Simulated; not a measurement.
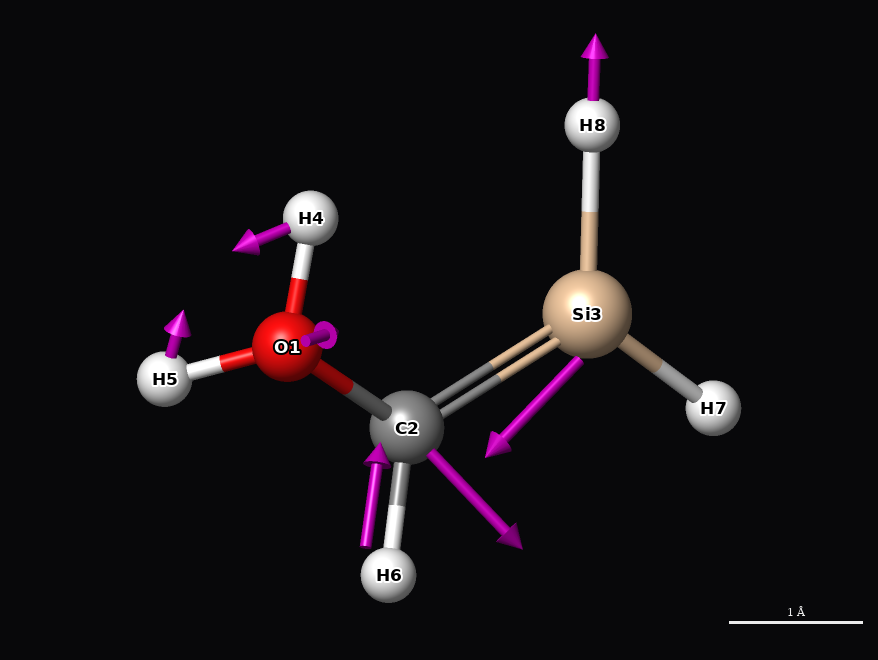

Arrows show the forces on the atoms, 0.6 Å of arrow for 1 eV/Å; forces under a tenth of the largest aren't drawn. State: charge +1, singlet. Level of theory: r2SCAN-D4/def2-TZVPP.

**Which bond do the forces act along most?**

C2–H6, now 1.125 Å: the forces pull its atoms together, so a first step downhill shortens it.

List the force components in the frame of the picture (x right, y up, z towards the viewer), in eV/Å.

| atom | Fx | Fy | Fz |
| --- | --- | --- | --- |
| O1 | 0.42 | 0.13 | −0.59 |
| C2 | 1.17 | −1.23 | −0.08 |
| Si3 | −1.19 | −1.23 | 0.51 |
| H4 | −0.71 | −0.30 | 0.21 |
| H5 | 0.16 | 0.59 | 0.21 |
| H6 | 0.19 | 1.33 | −0.34 |
| H7 | −0.07 | −0.13 | −0.03 |
| H8 | 0.03 | 0.84 | 0.11 |

Time and hardware: the r2SCAN-D4/def2-TZVPP run behind this (8 atoms in its input) took 2.1 s of wall time on 4 threads (processor not recorded). The program was a development build.
